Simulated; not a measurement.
**InHCl$_{2}$O: molecular dynamics (part 1 of 3)**

System: InHCl$_{2}$O.
Method: RKS PBE0-D4/def2-SVP.

One setting was made poor on purpose. It belongs to a series of runs on one base structure; here: dynamics from the start. Figures and captions count atoms from 1; the log counts them from 0 in places.

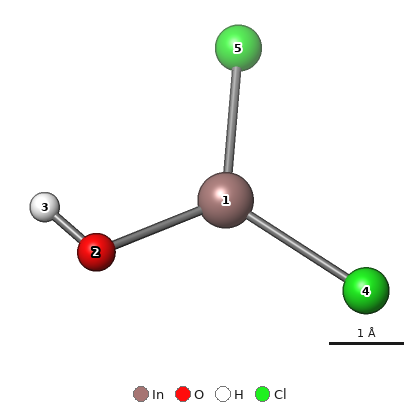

Figure 1. The input geometry (ball-and-stick view, seen at a tilt; atoms are numbered from 1 in the order of the input). Sticks mark near contacts.

Key numbers

```csv
quantity,value
outcome,finished
mean temperature over the second half,704 K
trajectory,"100 steps, 50 fs"
ensemble,nvt_langevin
temperature in the input,700.0 K
time step,0.5 fs
potential energy (last step),−32265.4936 eV
mean-field energy (last step),−32265.3873 eV
largest force (length of the vector) (last step),2.090 eV/Å
hardware,"2 threads of Arm Neoverse V2, 24 GiB of memory available, shared host"
wall time,3 min (CPU time 5.8 min)
peak memory,0.17 GiB
```

Notes

A deliberately poor setting: friction. So short a trajectory is not equilibrated. The logged temperature at the start can lie below the typed one, since it is counted over all degrees of freedom.

The input
```yaml
crystal:
  periodic: [false, false, false]
  atoms:
    - { symbol: In, position_ang: [-0.002536, -0.03604, -0.016166] }
    - { symbol: O, position_ang: [0.002438, -0.124987, 1.960213] }
    - { symbol: H, position_ang: [-0.89725, -0.152335, 2.310229] }
    - { symbol: Cl, position_ang: [2.001467, 0.045306, -1.180481] }
    - { symbol: Cl, position_ang: [-2.01362, -0.013345, -1.196694] }
basis:
  gaussian: { orbitals: def2-SVP }
hamiltonian:
  xc: pbe0
  dispersion: d4
md:
  timestep: 0.5
  n_steps: 100
  ensemble: nvt_langevin
  temperature: 700.0
  initial_velocities: maxwell_boltzmann
  seed: 130366
  friction: 1.0
```

Launched with:
```bash
dft run input.yaml --threads 2 --pin off --max-ram 3072MiB --backend cpu --events-out ev --progress --plain --runs-dir out
```

Output
```
Engine: dft, aarch64-unknown-linux-gnu
Functional definition: PBE0
  parameter a = 0.25
  parameter kappa = 0.804
  parameter beta = 0.06672455060314922
  exchange = (1 - a)*pbe_x(kappa = kappa, mu = beta*pi^2/3) + a*exact_x
  correlation = pbe_c(beta = beta)
897 factors; integrals over basis functions are off by at most 2.1e-4 eV
mean field evaluation 1: about -32259.6422 eV, gradient 5.4e1 eV
mean field evaluation 2: about -32214.0995 eV, gradient 1.5e2 eV
mean field evaluation 4: about -32265.2475 eV, gradient 9.6e0 eV
mean field evaluation 8: about -32265.4783 eV, gradient 8.1e-2 eV
mean field -32265.47831205 eV, -1185.7344576410 hartree, gradient 6.7e-5 eV, S^2 0.000000; 0 other end points of the search recorded, 0 dependent functions left out
the calculation of the forces begins
reference -32265.47834591 eV, -1185.7344588855 hartree; 32, 32 occupied and 49, 49 virtual orbitals, 897 factors
md step     0: t =     0.00 fs  T =   560.0 K  F+E_penalty+E_count = -32265.58541256 eV  E_kin = 0.361928 eV  (24 SCF iters)
these checks for a lower state are left out or cut short: starts, cluster_reference, orbital_swaps, neighbouring_geometries, increment
897 factors; integrals over basis functions are off by at most 2.3e-4 eV
mean field evaluation 16: about -32265.4696 eV, gradient 1.1e0 eV
mean field -32265.47030969 eV, -1185.7341635599 hartree, gradient 1.1e-5 eV, S^2 0.000000; 0 other end points of the search recorded, 0 dependent functions left out
the calculation of the forces begins
reference -32265.47034357 eV, -1185.7341648048 hartree; 32, 32 occupied and 49, 49 virtual orbitals, 897 factors
md step     1: t =     0.50 fs  T =   984.3 K  F+E_penalty+E_count = -32265.57740227 eV  E_kin = 0.636121 eV  (27 SCF iters, 3 dispersion substeps)
[... from here on the SCF iterations and repeated set-up lines of each step are left out, up to the last step ...]
md step     2: t =     1.00 fs  T =  1457.8 K  F+E_penalty+E_count = -32265.56486346 eV  E_kin = 0.942158 eV  (28 SCF iters, 3 dispersion substeps)
md step     3: t =     1.50 fs  T =   450.8 K  F+E_penalty+E_count = -32265.56161616 eV  E_kin = 0.291344 eV  (28 SCF iters, 3 dispersion substeps)
md step     4: t =     2.00 fs  T =   655.2 K  F+E_penalty+E_count = -32265.57416157 eV  E_kin = 0.423485 eV  (28 SCF iters, 3 dispersion substeps)
md step     5: t =     2.50 fs  T =   369.9 K  F+E_penalty+E_count = -32265.57907030 eV  E_kin = 0.239089 eV  (28 SCF iters, 3 dispersion substeps)
md step     6: t =     3.00 fs  T =   255.8 K  F+E_penalty+E_count = -32265.57402377 eV  E_kin = 0.165339 eV  (28 SCF iters, 3 dispersion substeps)
md step     7: t =     3.50 fs  T =   625.4 K  F+E_penalty+E_count = -32265.56535117 eV  E_kin = 0.404192 eV  (28 SCF iters, 3 dispersion substeps)
md step     8: t =     4.00 fs  T =   416.8 K  F+E_penalty+E_count = -32265.55236291 eV  E_kin = 0.269352 eV  (28 SCF iters, 3 dispersion substeps)
md step     9: t =     4.50 fs  T =   332.7 K  F+E_penalty+E_count = -32265.54322204 eV  E_kin = 0.215003 eV  (28 SCF iters, 3 dispersion substeps)
md step    10: t =     5.00 fs  T =   558.2 K  F+E_penalty+E_count = -32265.53950723 eV  E_kin = 0.360785 eV  (28 SCF iters, 3 dispersion substeps)
md step    11: t =     5.50 fs  T =   605.6 K  F+E_penalty+E_count = -32265.54438394 eV  E_kin = 0.391416 eV  (28 SCF iters, 3 dispersion substeps)
md step    12: t =     6.00 fs  T =   817.7 K  F+E_penalty+E_count = -32265.55895585 eV  E_kin = 0.528486 eV  (27 SCF iters, 3 dispersion substeps)
md step    13: t =     6.50 fs  T =   849.3 K  F+E_penalty+E_count = -32265.56850873 eV  E_kin = 0.548875 eV  (27 SCF iters, 3 dispersion substeps)
md step    14: t =     7.00 fs  T =   616.1 K  F+E_penalty+E_count = -32265.56692968 eV  E_kin = 0.398169 eV  (28 SCF iters, 3 dispersion substeps)
md step    15: t =     7.50 fs  T =   620.2 K  F+E_penalty+E_count = -32265.55626271 eV  E_kin = 0.400807 eV  (28 SCF iters, 3 dispersion substeps)
md step    16: t =     8.00 fs  T =   688.6 K  F+E_penalty+E_count = -32265.54890739 eV  E_kin = 0.445046 eV  (28 SCF iters, 3 dispersion substeps)
md step    17: t =     8.50 fs  T =   494.7 K  F+E_penalty+E_count = -32265.54863283 eV  E_kin = 0.319719 eV  (25 SCF iters, 3 dispersion substeps)
md step    18: t =     9.00 fs  T =   614.3 K  F+E_penalty+E_count = -32265.55551429 eV  E_kin = 0.397001 eV  (28 SCF iters, 3 dispersion substeps)
md step    19: t =     9.50 fs  T =   777.2 K  F+E_penalty+E_count = -32265.55455250 eV  E_kin = 0.502314 eV  (28 SCF iters, 3 dispersion substeps)
md step    20: t =    10.00 fs  T =   889.2 K  F+E_penalty+E_count = -32265.54904272 eV  E_kin = 0.574709 eV  (28 SCF iters, 3 dispersion substeps)
md step    21: t =    10.50 fs  T =   914.3 K  F+E_penalty+E_count = -32265.55471260 eV  E_kin = 0.590930 eV  (27 SCF iters, 3 dispersion substeps)
md step    22: t =    11.00 fs  T =   465.7 K  F+E_penalty+E_count = -32265.56029362 eV  E_kin = 0.300975 eV  (27 SCF iters, 3 dispersion substeps)
md step    23: t =    11.50 fs  T =   501.9 K  F+E_penalty+E_count = -32265.55925663 eV  E_kin = 0.324382 eV  (28 SCF iters, 3 dispersion substeps)
md step    24: t =    12.00 fs  T =   439.2 K  F+E_penalty+E_count = -32265.55477985 eV  E_kin = 0.283870 eV  (28 SCF iters, 3 dispersion substeps)
md step    25: t =    12.50 fs  T =   648.9 K  F+E_penalty+E_count = -32265.55046713 eV  E_kin = 0.419411 eV  (28 SCF iters, 3 dispersion substeps)
md step    26: t =    13.00 fs  T =   601.6 K  F+E_penalty+E_count = -32265.54905584 eV  E_kin = 0.388830 eV  (28 SCF iters, 3 dispersion substeps)
md step    27: t =    13.50 fs  T =   649.2 K  F+E_penalty+E_count = -32265.54994467 eV  E_kin = 0.419606 eV  (28 SCF iters, 3 dispersion substeps)
md step    28: t =    14.00 fs  T =   478.1 K  F+E_penalty+E_count = -32265.54857649 eV  E_kin = 0.309002 eV  (22 SCF iters, 3 dispersion substeps)
md step    29: t =    14.50 fs  T =   380.6 K  F+E_penalty+E_count = -32265.54420466 eV  E_kin = 0.245964 eV  (28 SCF iters, 3 dispersion substeps)
md step    30: t =    15.00 fs  T =   404.0 K  F+E_penalty+E_count = -32265.54300838 eV  E_kin = 0.261126 eV  (28 SCF iters, 3 dispersion substeps)
md step    31: t =    15.50 fs  T =   638.2 K  F+E_penalty+E_count = -32265.54140601 eV  E_kin = 0.412481 eV  (28 SCF iters, 3 dispersion substeps)
md step    32: t =    16.00 fs  T =   602.5 K  F+E_penalty+E_count = -32265.54152789 eV  E_kin = 0.389402 eV  (28 SCF iters, 3 dispersion substeps)
md step    33: t =    16.50 fs  T =   620.2 K  F+E_penalty+E_count = -32265.54439481 eV  E_kin = 0.400807 eV  (28 SCF iters, 3 dispersion substeps)
md step    34: t =    17.00 fs  T =  1339.0 K  F+E_penalty+E_count = -32265.54098756 eV  E_kin = 0.865401 eV  (27 SCF iters, 3 dispersion substeps)
md step    35: t =    17.50 fs  T =  1142.6 K  F+E_penalty+E_count = -32265.54235952 eV  E_kin = 0.738458 eV  (27 SCF iters, 3 dispersion substeps)
md step    36: t =    18.00 fs  T =  1242.3 K  F+E_penalty+E_count = -32265.54804231 eV  E_kin = 0.802895 eV  (25 SCF iters, 3 dispersion substeps)
md step    37: t =    18.50 fs  T =   845.0 K  F+E_penalty+E_count = -32265.54677139 eV  E_kin = 0.546115 eV  (28 SCF iters, 3 dispersion substeps)
md step    38: t =    19.00 fs  T =   481.2 K  F+E_penalty+E_count = -32265.55139823 eV  E_kin = 0.311004 eV  (28 SCF iters, 3 dispersion substeps)
md step    39: t =    19.50 fs  T =   500.3 K  F+E_penalty+E_count = -32265.55267781 eV  E_kin = 0.323314 eV  (27 SCF iters, 3 dispersion substeps)
md step    40: t =    20.00 fs  T =   819.1 K  F+E_penalty+E_count = -32265.54643870 eV  E_kin = 0.529402 eV  (28 SCF iters, 3 dispersion substeps)
md step    41: t =    20.50 fs  T =   401.5 K  F+E_penalty+E_count = -32265.54506798 eV  E_kin = 0.259513 eV  (23 SCF iters, 3 dispersion substeps)
md step    42: t =    21.00 fs  T =   440.1 K  F+E_penalty+E_count = -32265.54271828 eV  E_kin = 0.284424 eV  (23 SCF iters, 3 dispersion substeps)
md step    43: t =    21.50 fs  T =   693.7 K  F+E_penalty+E_count = -32265.54108994 eV  E_kin = 0.448319 eV  (28 SCF iters, 3 dispersion substeps)
md step    44: t =    22.00 fs  T =   515.6 K  F+E_penalty+E_count = -32265.54352227 eV  E_kin = 0.333240 eV  (23 SCF iters, 3 dispersion substeps)
md step    45: t =    22.50 fs  T =   351.4 K  F+E_penalty+E_count = -32265.54633306 eV  E_kin = 0.227116 eV  (22 SCF iters, 3 dispersion substeps)
md step    46: t =    23.00 fs  T =   481.4 K  F+E_penalty+E_count = -32265.55009180 eV  E_kin = 0.311133 eV  (28 SCF iters, 3 dispersion substeps)
md step    47: t =    23.50 fs  T =   421.4 K  F+E_penalty+E_count = -32265.55084643 eV  E_kin = 0.272354 eV  (28 SCF iters, 3 dispersion substeps)
md step    48: t =    24.00 fs  T =   545.0 K  F+E_penalty+E_count = -32265.55064295 eV  E_kin = 0.352240 eV  (27 SCF iters, 3 dispersion substeps)
md step    49: t =    24.50 fs  T =   516.4 K  F+E_penalty+E_count = -32265.54152586 eV  E_kin = 0.333717 eV  (27 SCF iters, 3 dispersion substeps)
md step    50: t =    25.00 fs  T =   729.8 K  F+E_penalty+E_count = -32265.53825227 eV  E_kin = 0.471649 eV  (27 SCF iters, 3 dispersion substeps)
md step    51: t =    25.50 fs  T =   958.4 K  F+E_penalty+E_count = -32265.54412057 eV  E_kin = 0.619393 eV  (28 SCF iters, 3 dispersion substeps)
md step    52: t =    26.00 fs  T =  1170.5 K  F+E_penalty+E_count = -32265.54574532 eV  E_kin = 0.756480 eV  (28 SCF iters, 3 dispersion substeps)
md step    53: t =    26.50 fs  T =  1014.4 K  F+E_penalty+E_count = -32265.53961596 eV  E_kin = 0.655611 eV  (28 SCF iters, 3 dispersion substeps)
md step    54: t =    27.00 fs  T =   757.3 K  F+E_penalty+E_count = -32265.53873977 eV  E_kin = 0.489445 eV  (28 SCF iters, 3 dispersion substeps)
md step    55: t =    27.50 fs  T =   655.9 K  F+E_penalty+E_count = -32265.55079832 eV  E_kin = 0.423901 eV  (25 SCF iters, 3 dispersion substeps)
md step    56: t =    28.00 fs  T =   948.2 K  F+E_penalty+E_count = -32265.54534404 eV  E_kin = 0.612794 eV  (27 SCF iters, 3 dispersion substeps)
md step    57: t =    28.50 fs  T =   485.0 K  F+E_penalty+E_count = -32265.51257067 eV  E_kin = 0.313473 eV  (27 SCF iters, 3 dispersion substeps)
md step    58: t =    29.00 fs  T =   645.5 K  F+E_penalty+E_count = -32265.47711348 eV  E_kin = 0.417174 eV  (27 SCF iters, 3 dispersion substeps)
md step    59: t =    29.50 fs  T =   806.3 K  F+E_penalty+E_count = -32265.45476826 eV  E_kin = 0.521082 eV  (27 SCF iters, 3 dispersion substeps)
md step    60: t =    30.00 fs  T =  1104.7 K  F+E_penalty+E_count = -32265.45608969 eV  E_kin = 0.713972 eV  (28 SCF iters, 3 dispersion substeps)
md step    61: t =    30.50 fs  T =   745.1 K  F+E_penalty+E_count = -32265.45142888 eV  E_kin = 0.481560 eV  (28 SCF iters, 3 dispersion substeps)
md step    62: t =    31.00 fs  T =   654.9 K  F+E_penalty+E_count = -32265.45653534 eV  E_kin = 0.423234 eV  (28 SCF iters, 3 dispersion substeps)
md step    63: t =    31.50 fs  T =   946.4 K  F+E_penalty+E_count = -32265.48647220 eV  E_kin = 0.611646 eV  (27 SCF iters, 3 dispersion substeps)
md step    64: t =    32.00 fs  T =  1482.0 K  F+E_penalty+E_count = -32265.50587428 eV  E_kin = 0.957811 eV  (27 SCF iters, 3 dispersion substeps)
md step    65: t =    32.50 fs  T =  1127.2 K  F+E_penalty+E_count = -32265.49904911 eV  E_kin = 0.728536 eV  (27 SCF iters, 3 dispersion substeps)
md step    66: t =    33.00 fs  T =   735.3 K  F+E_penalty+E_count = -32265.49261802 eV  E_kin = 0.475213 eV  (27 SCF iters, 3 dispersion substeps)
md step    67: t =    33.50 fs  T =   722.5 K  F+E_penalty+E_count = -32265.48016885 eV  E_kin = 0.466967 eV  (27 SCF iters, 3 dispersion substeps)
md step    68: t =    34.00 fs  T =   183.2 K  F+E_penalty+E_count = -32265.47558928 eV  E_kin = 0.118380 eV  (22 SCF iters, 3 dispersion substeps)
md step    69: t =    34.50 fs  T =   325.9 K  F+E_penalty+E_count = -32265.48120363 eV  E_kin = 0.210634 eV  (22 SCF iters, 3 dispersion substeps)
md step    70: t =    35.00 fs  T =   517.3 K  F+E_penalty+E_count = -32265.48047768 eV  E_kin = 0.334307 eV  (22 SCF iters, 3 dispersion substeps)
md step    71: t =    35.50 fs  T =   722.1 K  F+E_penalty+E_count = -32265.47864255 eV  E_kin = 0.466717 eV  (23 SCF iters, 3 dispersion substeps)
md step    72: t =    36.00 fs  T =   766.3 K  F+E_penalty+E_count = -32265.48683665 eV  E_kin = 0.495274 eV  (28 SCF iters, 3 dispersion substeps)
md step    73: t =    36.50 fs  T =   310.8 K  F+E_penalty+E_count = -32265.49543912 eV  E_kin = 0.200861 eV  (28 SCF iters, 3 dispersion substeps)
md step    74: t =    37.00 fs  T =   785.7 K  F+E_penalty+E_count = -32265.49828048 eV  E_kin = 0.507804 eV  (25 SCF iters, 3 dispersion substeps)
md step    75: t =    37.50 fs  T =   500.3 K  F+E_penalty+E_count = -32265.49710846 eV  E_kin = 0.323337 eV  (28 SCF iters, 3 dispersion substeps)
md step    76: t =    38.00 fs  T =  1086.6 K  F+E_penalty+E_count = -32265.47275026 eV  E_kin = 0.702276 eV  (27 SCF iters, 3 dispersion substeps)
md step    77: t =    38.50 fs  T =   705.1 K  F+E_penalty+E_count = -32265.42845414 eV  E_kin = 0.455722 eV  (27 SCF iters, 3 dispersion substeps)
md step    78: t =    39.00 fs  T =   876.4 K  F+E_penalty+E_count = -32265.40386218 eV  E_kin = 0.566389 eV  (27 SCF iters, 3 dispersion substeps)
md step    79: t =    39.50 fs  T =   489.7 K  F+E_penalty+E_count = -32265.43207272 eV  E_kin = 0.316516 eV  (27 SCF iters, 3 dispersion substeps)
md step    80: t =    40.00 fs  T =   856.5 K  F+E_penalty+E_count = -32265.49435619 eV  E_kin = 0.553532 eV  (27 SCF iters, 3 dispersion substeps)
md step    81: t =    40.50 fs  T =   879.9 K  F+E_penalty+E_count = -32265.52480929 eV  E_kin = 0.568652 eV  (27 SCF iters, 3 dispersion substeps)
md step    82: t =    41.00 fs  T =   839.2 K  F+E_penalty+E_count = -32265.52965896 eV  E_kin = 0.542405 eV  (27 SCF iters, 3 dispersion substeps)
md step    83: t =    41.50 fs  T =   414.9 K  F+E_penalty+E_count = -32265.50994731 eV  E_kin = 0.268163 eV  (27 SCF iters, 3 dispersion substeps)
md step    84: t =    42.00 fs  T =   664.5 K  F+E_penalty+E_count = -32265.48709256 eV  E_kin = 0.429434 eV  (28 SCF iters, 3 dispersion substeps)
md step    85: t =    42.50 fs  T =   839.2 K  F+E_penalty+E_count = -32265.49558040 eV  E_kin = 0.542403 eV  (28 SCF iters, 3 dispersion substeps)
md step    86: t =    43.00 fs  T =   799.0 K  F+E_penalty+E_count = -32265.51157465 eV  E_kin = 0.516422 eV  (28 SCF iters, 3 dispersion substeps)
md step    87: t =    43.50 fs  T =   667.7 K  F+E_penalty+E_count = -32265.51578701 eV  E_kin = 0.431515 eV  (28 SCF iters, 3 dispersion substeps)
md step    88: t =    44.00 fs  T =   765.9 K  F+E_penalty+E_count = -32265.51811398 eV  E_kin = 0.495028 eV  (28 SCF iters, 3 dispersion substeps)
md step    89: t =    44.50 fs  T =   399.6 K  F+E_penalty+E_count = -32265.51807465 eV  E_kin = 0.258238 eV  (28 SCF iters, 3 dispersion substeps)
md step    90: t =    45.00 fs  T =   401.4 K  F+E_penalty+E_count = -32265.51600621 eV  E_kin = 0.259424 eV  (22 SCF iters, 3 dispersion substeps)
md step    91: t =    45.50 fs  T =   349.4 K  F+E_penalty+E_count = -32265.51619281 eV  E_kin = 0.225805 eV  (22 SCF iters, 3 dispersion substeps)
md step    92: t =    46.00 fs  T =   397.7 K  F+E_penalty+E_count = -32265.51578448 eV  E_kin = 0.257017 eV  (22 SCF iters, 3 dispersion substeps)
md step    93: t =    46.50 fs  T =   617.0 K  F+E_penalty+E_count = -32265.51299648 eV  E_kin = 0.398758 eV  (25 SCF iters, 3 dispersion substeps)
md step    94: t =    47.00 fs  T =   369.0 K  F+E_penalty+E_count = -32265.50936432 eV  E_kin = 0.238491 eV  (28 SCF iters, 3 dispersion substeps)
md step    95: t =    47.50 fs  T =   538.6 K  F+E_penalty+E_count = -32265.50290443 eV  E_kin = 0.348091 eV  (27 SCF iters, 3 dispersion substeps)
md step    96: t =    48.00 fs  T =   711.1 K  F+E_penalty+E_count = -32265.49734677 eV  E_kin = 0.459595 eV  (23 SCF iters, 3 dispersion substeps)
md step    97: t =    48.50 fs  T =   796.1 K  F+E_penalty+E_count = -32265.49035358 eV  E_kin = 0.514488 eV  (28 SCF iters, 3 dispersion substeps)
md step    98: t =    49.00 fs  T =   307.3 K  F+E_penalty+E_count = -32265.48459579 eV  E_kin = 0.198608 eV  (28 SCF iters, 3 dispersion substeps)
md step    99: t =    49.50 fs  T =   584.5 K  F+E_penalty+E_count = -32265.49016971 eV  E_kin = 0.377783 eV  (28 SCF iters, 3 dispersion substeps)
these checks for a lower state are left out or cut short: starts, cluster_reference, orbital_swaps, neighbouring_geometries, increment
897 factors; integrals over basis functions are off by at most 2.0e-4 eV
mean field -32265.38729701 eV, -1185.7311129001 hartree, gradient 7.5e-6 eV, S^2 0.000000; 0 other end points of the search recorded, 0 dependent functions left out
the calculation of the forces begins
reference -32265.38733117 eV, -1185.7311141556 hartree; 32, 32 occupied and 49, 49 virtual orbitals, 897 factors
897 factors; integrals over basis functions are off by at most 2.0e-4 eV
mean field evaluation 800: about -32265.3873 eV, gradient 6.6e-4 eV
mean field -32265.38729701 eV, -1185.7311129001 hartree, gradient 7.5e-6 eV, S^2 0.000000; 1 other end points of the search recorded, 0 dependent functions left out
the calculation of the forces begins
reference -32265.38733117 eV, -1185.7311141556 hartree; 32, 32 occupied and 49, 49 virtual orbitals, 897 factors
md step   100: t =    50.00 fs  T =   748.0 K  F+E_penalty+E_count = -32265.49359012 eV  E_kin = 0.483445 eV  (25 SCF iters, 3 dispersion substeps)
```
